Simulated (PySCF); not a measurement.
**Run report: C4H3F2NO, NMR shielding calculation**

C4H3F2NO, computed with GIAO PBE0/pcSseg-1 NMR shielding, non-relativistic, gas phase (PySCF 2.14.0).

The geometry comes from this level: GFN2-xTB, MD frame at 800 fs, 300 K. It belongs to a series of runs on one base structure; here: MD frame at 800 fs, 300 K. Figures and captions count atoms from 1; the log counts them from 0 in places.

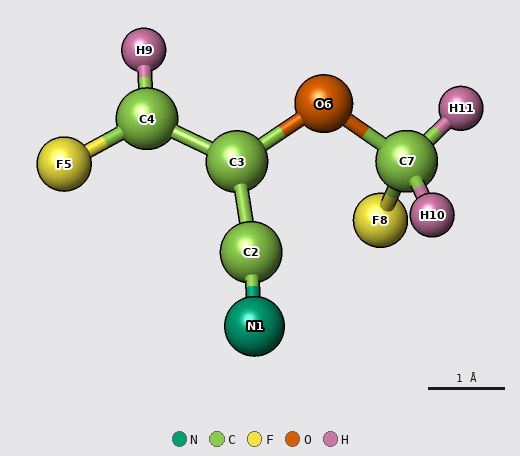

*The input geometry (ball-and-stick view, seen at a tilt; atoms are numbered from 1 in the order of the input).*

Bond lengths as drawn: C–C 1.34 to 1.42 Å, C–F 1.30 to 1.40 Å, C–H 1.05 to 1.09 Å, C–N 1.15 Å and C–O 1.37 to 1.42 Å.

### Input
```
{"job": {"kind": "nmr", "xc": "PBE0", "basis": "pcSseg-1", "pop": false}, "charge": 0, "multiplicity": 1}
N      0.467400     1.807100    -0.510200
C      0.408900     0.696200    -0.202500
C      0.468900    -0.675900     0.144300
C      1.557500    -1.442300    -0.004100
F      2.610300    -1.001500    -0.616600
O     -0.597900    -1.199000     0.915000
C     -1.810200    -0.653600     0.593300
F     -2.008900    -0.944600    -0.761900
H      1.516600    -2.450900     0.299800
H     -1.928700     0.430000     0.669200
H     -2.511300    -1.252200     1.127400
```

The first line tells a small driver script what to run in PySCF; the rest is the geometry in Å.

Run on 1 CPU thread, shared host.

Launch command:
```bash
OMP_NUM_THREADS=1 python <driver script> task.json out
```

### Output
```
coarse grid: 10528 points
cycle   1  E = -483.0563489789  dE =  1.379e+00  |g| = 8.271e-01  |ddm| = 3.174e+00
cycle   2  E = -482.7722616124  dE =  2.841e-01  |g| = 1.459e+00  |ddm| = 1.604e+00
cycle   3  E = -483.1643177484  dE = -3.921e-01  |g| = 2.829e-01  |ddm| = 1.175e+00
cycle   4  E = -483.1794818106  dE = -1.516e-02  |g| = 8.630e-02  |ddm| = 2.196e-01
cycle   5  E = -483.1809134356  dE = -1.432e-03  |g| = 1.227e-02  |ddm| = 6.382e-02
cycle   6  E = -483.1809316158  dE = -1.818e-05  |g| = 7.821e-03  |ddm| = 1.456e-02
cycle   7  E = -483.1809444507  dE = -1.283e-05  |g| = 1.404e-03  |ddm| = 6.819e-03
cycle   8  E = -483.1809448537  dE = -4.030e-07  |g| = 3.406e-04  |ddm| = 1.281e-03
final grid: 106360 points
cycle   9  E = -483.2510506677  dE = -3.339e-05  |g| = 1.045e-02  |ddm| = 2.522e-02
cycle  10  E = -483.2510301596  dE =  2.051e-05  |g| = 1.530e-02  |ddm| = 1.594e-02
cycle  11  E = -483.2510698873  dE = -3.973e-05  |g| = 1.244e-03  |ddm| = 9.722e-03
cycle  12  E = -483.2510701548  dE = -2.675e-07  |g| = 5.970e-04  |ddm| = 1.199e-03
cycle  13  E = -483.2510702147  dE = -5.997e-08  |g| = 2.228e-04  |ddm| = 5.148e-04
cycle  14  E = -483.2510702237  dE = -8.985e-09  |g| = 8.300e-05  |ddm| = 1.808e-04
cycle  15  E = -483.2510702249  dE = -1.228e-09  |g| = 1.437e-05  |ddm| = 6.008e-05
cycle  16  E = -483.2510702250  dE = -3.547e-11  |g| = 6.207e-06  |ddm| = 1.642e-05
```

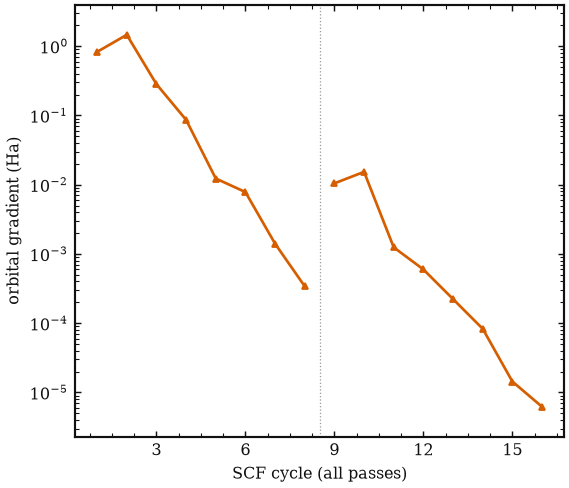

*Convergence of the self-consistent field: orbital gradient against the SCF cycle. The dotted line marks the change from a coarse to the final integration grid.*

The first 8 cycles use a coarse grid, the final grid takes over at cycle 9, and the field converges after 16 cycles in all.

```
converged SCF energy = -483.2510702250

GIAO shielding tensors (ppm)
atom      isotropic    diamagn.    paramagn.     s11        s22        s33       span
  0 N      -88.527     339.724    -428.251   -270.628   -189.894    194.941    465.569
  1 C       71.938     260.807    -188.869    -41.267    -37.193    294.274    335.541
  2 C       54.442     257.223    -202.781    -21.556     82.414    102.467    124.024
  3 C       22.025     245.596    -223.571    -82.484     58.139     90.420    172.904
  4 F      320.338     469.602    -149.264    227.520    268.828    464.665    237.145
  5 O      209.205     395.967    -186.762    164.084    177.423    286.107    122.023
  6 C       82.405     240.618    -158.213     57.685     76.554    112.975     55.291
  7 F      324.914     475.565    -150.651    197.438    351.090    426.214    228.777
  8 H       23.983      28.755      -4.773     21.344     22.592     28.012      6.668
  9 H       25.443      28.766      -3.323     22.880     24.789     28.660      5.779
 10 H       26.334      27.402      -1.068     22.214     25.782     31.007      8.793
```

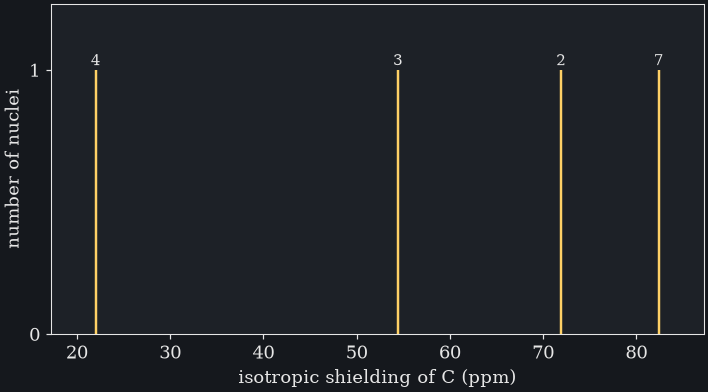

*Isotropic shieldings of the carbon nuclei in this fixed geometry, labelled by atom number; shielding grows to the right, so chemical shift grows to the left.*

The least shielded is C4 (22.0 ppm), the most shielded C7 (82.4 ppm).

### Results in brief

```csv
quantity,value
outcome,converged
total energy,−483.251070 hartree
HOMO,−7.83 eV
LUMO,−1.61 eV
dipole moment,3.51 D
"isotropic shielding, N",−88.5 ppm
"isotropic shielding, C",22.0 to 82.4 ppm
"isotropic shielding, F",320.3 to 324.9 ppm
"isotropic shielding, O",209.2 ppm
"isotropic shielding, H",24.0 to 26.3 ppm
wall time,39 s
peak memory,0.72 GiB
```

Hardware used: one thread of AMD EPYC. The machine was shared with other jobs.
